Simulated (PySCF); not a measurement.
## Spin–spin coupling calculation, with input and output: C3H4F2

System: C3H4F2.
Method: PBE0/STO-3G indirect spin-spin coupling, non-relativistic, IEF-PCM cyclohexane (PySCF 2.14.0).

The geometry comes from this level: GFN2-xTB. It belongs to a series of runs on one base structure; here: solvent cyclohexane; PBE0/STO-3G; conv 1e-11. Figures and captions count atoms from 1; the log counts them from 0 in places.

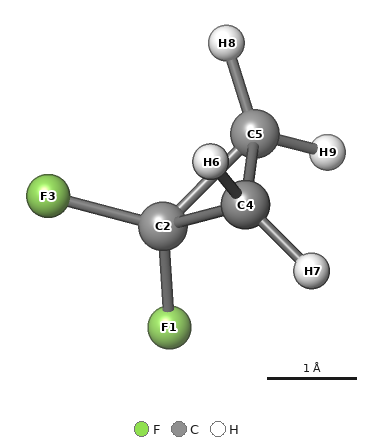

The structure as given in the input (ball-and-stick view, seen at a tilt; atoms are numbered from 1 in the order of the input). Bond lengths as drawn: C–C 1.48 to 1.52 Å, C–F 1.35 Å and C–H 1.08 Å.

## Key numbers

- outcome: converged
- total energy: −311.767485 hartree
- HOMO: −4.76 eV
- LUMO: 7.76 eV
- dipole moment: 0.99 D
- hardware: 1 CPU thread, shared host
- wall time: 2.7 s
- peak memory: 0.35 GiB

## Remarks

Settings chosen away from the usual ones: solvent cyclohexane; PBE0/STO-3G; conv 1e-11.

## The input
```
{"job": {"kind": "j", "xc": "PBE0", "basis": "STO-3G", "solvent": "cyclohexane", "scf": {"conv": 1e-11}}, "charge": 0, "multiplicity": 1}
F      1.186704    -1.099674     1.046377
C      0.689997    -0.401436     0.005571
F      1.560598    -0.501262    -1.019046
C     -0.771598    -0.378578    -0.252515
C     -0.052647     0.862960     0.236805
H     -1.097184    -0.411876    -1.280089
H     -1.407852    -0.907195     0.439349
H      0.109068     1.669739    -0.460273
H     -0.203525     1.173316     1.258643
```

The first line tells a small driver script what to run in PySCF; the rest is the geometry in Å.

Command:
```bash
OMP_NUM_THREADS=1 python <driver script> task.json out
```

## What the program printed
```
final grid: 78320 points
cycle   1  E = -311.6675236738  dE =  8.943e-01  |g| = 5.456e-01  |ddm| = 3.842e+00
cycle   2  E = -311.6813988050  dE = -1.388e-02  |g| = 5.520e-01  |ddm| = 1.400e+00
cycle   3  E = -311.7673785375  dE = -8.598e-02  |g| = 1.693e-02  |ddm| = 6.747e-01
cycle   4  E = -311.7674713486  dE = -9.281e-05  |g| = 6.332e-03  |ddm| = 3.261e-02
cycle   5  E = -311.7674834678  dE = -1.212e-05  |g| = 1.824e-03  |ddm| = 1.218e-02
cycle   6  E = -311.7674846814  dE = -1.214e-06  |g| = 5.881e-05  |ddm| = 3.034e-03
cycle   7  E = -311.7674846831  dE = -1.675e-09  |g| = 5.175e-06  |ddm| = 1.323e-04
cycle   8  E = -311.7674846831  dE = -1.296e-11  |g| = 3.504e-07  |ddm| = 1.284e-05
cycle   9  E = -311.7674846831  dE = -1.364e-12  |g| = 1.974e-07  |ddm| = 7.972e-07
converged SCF energy = -311.7674846831

Indirect spin-spin couplings (Hz)
  i      j    bonds     total        FC       PSO       DSO        SD
  0 F    1 C    1   -265.631  -248.295   -20.175     1.617     1.222
  0 F    2 F    2     99.918   -30.416    76.389     0.094    53.852
  0 F    3 C    2      4.414     4.822     0.253    -0.081    -0.579
  0 F    4 C    2      4.418     4.821     0.257    -0.081    -0.578
  0 F    5 H    3     -2.569    -2.668     1.784    -1.836     0.151
  0 F    6 H    3     -2.086    -3.308     1.875     0.096    -0.749
  0 F    7 H    3     -2.575    -2.673     1.785    -1.837     0.149
  0 F    8 H    3     -2.084    -3.306     1.876     0.093    -0.747
  1 C    2 F    1   -265.587  -248.265   -20.165     1.617     1.226
  1 C    3 C    1     16.709    17.209    -0.715     0.331    -0.115
  1 C    4 C    1     16.697    17.196    -0.715     0.331    -0.115
  1 C    5 H    2     -4.193    -4.220     0.068    -0.032    -0.009
  1 C    6 H    2     -4.190    -4.217     0.068    -0.031    -0.010
  1 C    7 H    2     -4.193    -4.221     0.068    -0.031    -0.010
  1 C    8 H    2     -4.190    -4.217     0.068    -0.032    -0.009
  2 F    3 C    2      4.407     4.820     0.247    -0.081    -0.580
  2 F    4 C    2      4.410     4.826     0.246    -0.081    -0.581
  2 F    5 H    3     -2.089    -3.308     1.872     0.095    -0.747
  2 F    6 H    3     -2.584    -2.678     1.784    -1.838     0.149
  2 F    7 H    3     -2.092    -3.310     1.870     0.098    -0.750
  2 F    8 H    3     -2.576    -2.671     1.782    -1.837     0.150
  3 C    4 C    1     15.190    14.563     0.451     0.214    -0.037
  3 C    5 H    1    125.904   124.795    -0.242     1.007     0.345
  3 C    6 H    1    125.815   124.705    -0.242     1.007     0.345
  3 C    7 H    2     -4.008    -3.931     0.217    -0.287    -0.008
  3 C    8 H    2     -4.007    -3.929     0.217    -0.287    -0.008
  4 C    5 H    2     -4.005    -3.927     0.218    -0.288    -0.007
  4 C    6 H    2     -4.013    -3.935     0.217    -0.286    -0.009
  4 C    7 H    1    125.833   124.723    -0.242     1.007     0.345
  4 C    8 H    1    125.916   124.806    -0.242     1.007     0.345
  5 H    6 H    2     -9.918    -8.037     0.653    -2.794     0.260
  5 H    7 H    3      6.983     7.138     0.008    -0.291     0.129
  5 H    8 H    3      3.541     5.662     0.559    -2.719     0.039
  6 H    7 H    3      3.559     5.680     0.560    -2.720     0.040
  6 H    8 H    3      6.999     7.148     0.007    -0.285     0.129
  7 H    8 H    2     -9.912    -8.031     0.653    -2.794     0.260
```

Hardware: one thread of Arm Neoverse V2. The machine was shared with other jobs.
